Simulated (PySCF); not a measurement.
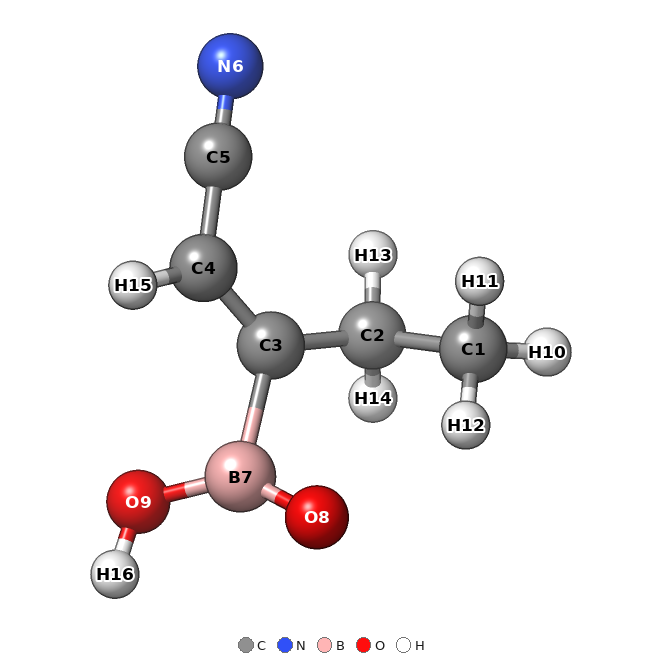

Charge 0, doublet. The geometry was computed by an optimisation with GFN2-xTB. No frequency run is at hand to confirm it as a minimum. Properties computed with UKS B3LYP, pcH-1 on B C H N O, non-relativistic (PySCF 2.14.0).

Give the isotropic hyperfine couplings (Fermi-contact term alone) of C1, C2, C3, C4, C5, N6, B7, O8, O9, H10, H11, H12, H13, H14, H15, H16.

| atom | isotope | a_iso (MHz) |
| --- | --- | --- |
| C1 | 13C | −1.8 |
| C2 | 13C | −2.0 |
| C3 | 13C | 95.3 |
| C4 | 13C | 22.5 |
| C5 | 13C | 26.9 |
| N6 | 14N | 0.3 |
| B7 | 11B | −36.3 |
| O8 | 17O | −40.8 |
| O9 | 17O | −28.7 |
| H10 | 1H | 3.5 |
| H11 | 1H | 1.4 |
| H12 | 1H | 19.3 |
| H13 | 1H | 62.7 |
| H14 | 1H | 7.2 |
| H15 | 1H | 22.8 |
| H16 | 1H | 5.2 |

The geometry is semi-empirical. Around B such bond lengths and angles can be off by a tenth of an ångström or more and by several degrees, and values that hang on the shape move with them.

Cost: the PySCF run behind this (16 atoms in its input) took 1.7 min of wall time on one thread of Arm Neoverse V1, with a peak memory of 1.1 GiB. The host was shared with other jobs.
